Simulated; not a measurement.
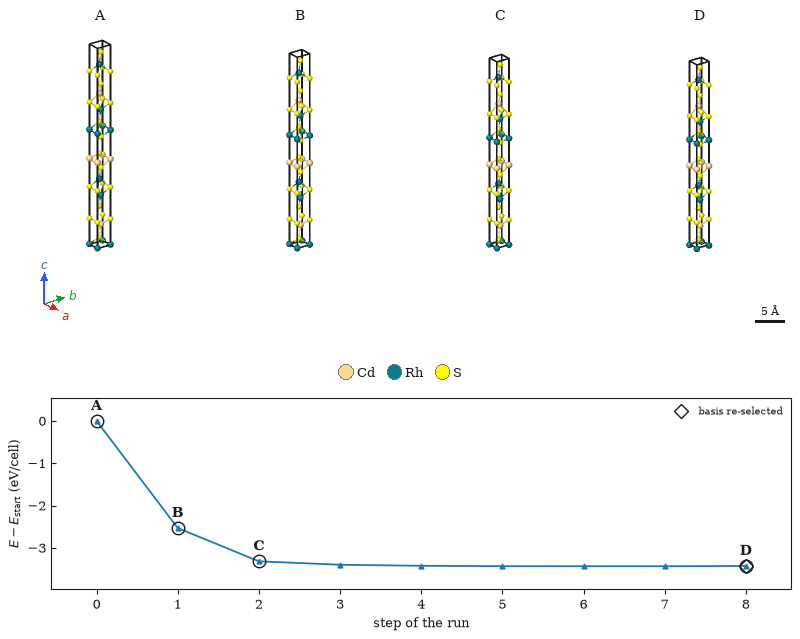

Frames of a relaxation of solid CdRh2S4 (built on the GeSb2Te4-160 type type), marked on the history of the run. A ball-and-stick model of the conventional cell (3 times the calculation's cell), seen slightly off an axis. Lengths and directions refer to the drawn axes.

All numbers below come from DFT, PBEsol, plane waves, PAW. Set-up: plane-wave cutoff 420 eV; k-point mesh 6 × 6 × 6; occupations fermi dirac; smearing width 0.03 eV; no spin polarisation; cell and atoms relaxed; force threshold 0.01 eV/Å; at most 120 steps.

What happens along the run?

The energy falls by 3.427 eV per cell of the calculation in 7 accepted moves (8 points after the start). The largest force component goes from 3.2 to 0.0087 eV/Å. Pressure: −17.36 GPa at the start and 0.02 GPa at the end. At 1 point the geometry stayed and the basis and grid were re-selected for the new cell (energy shift of 6.1 meV per cell of the calculation at most each time). The largest move relative to the cell is that of an S atom, 0.33 Å along −c. By element the largest moves are S 0.33 Å, Rh 0.19 Å, Cd 0.01 Å. Cell: a = b 3.771 → 3.494 Å (−7.3 %), c 36.483 → 33.423 Å (−8.4 %). Volume −21.4 %. Among the contacts that change: Rh–S 2.765 → 2.385 Å, Rh–S 2.641 → 2.302 Å, Rh–S 2.654 → 2.373 Å, Rh–S 2.805 → 2.699 Å. Among the angles between lasting bonds that change: Rh–S–Rh 179.0° → 170.6°, S–Rh–S 175.4° → 167.2°, Rh–S–Rh 86.0° → 94.2°. The space group stays R3m (No. 160). The run took 48 s on 4 threads of Arm Neoverse V1, on a shared host, peak memory 0.55 GiB. Energy changes below include the shifts from bases selected anew. From step 0 to 1: an S atom moves most (0.19 Å), volume −11.3 %, energy −2.531 eV per cell of the calculation. From step 1 to 2: an S atom moves most (0.18 Å), volume −9.5 %, energy −0.786 eV per cell of the calculation. From step 2 to 8: an S atom moves most (0.19 Å), volume −2.0 %, energy −0.110 eV per cell of the calculation.

| step | E − E(0), meV/atom | largest force component, eV/Å | pressure, GPa | volume, Å³/atom | note |
| --- | --- | --- | --- | --- | --- |
| 0 | 0.00 | 3.2040 | -17.36 | 21.397 |  |
| 1 | -361.56 | 1.8501 | -10.71 | 18.975 |  |
| 2 | -473.90 | 0.7841 | 1.51 | 17.163 |  |
| 3 | -485.44 | 0.3517 | 0.00 | 17.137 |  |
| 4 | -489.03 | 0.1817 | 0.04 | 16.910 |  |
| 5 | -490.24 | 0.0926 | 0.22 | 16.777 |  |
| 6 | -490.41 | 0.0417 | 0.07 | 16.803 |  |
| 7 | -490.46 | 0.0083 | 0.02 | 16.827 |  |
| 8 | -489.58 | 0.0087 | 0.02 | 16.827 | same geometry, new basis |
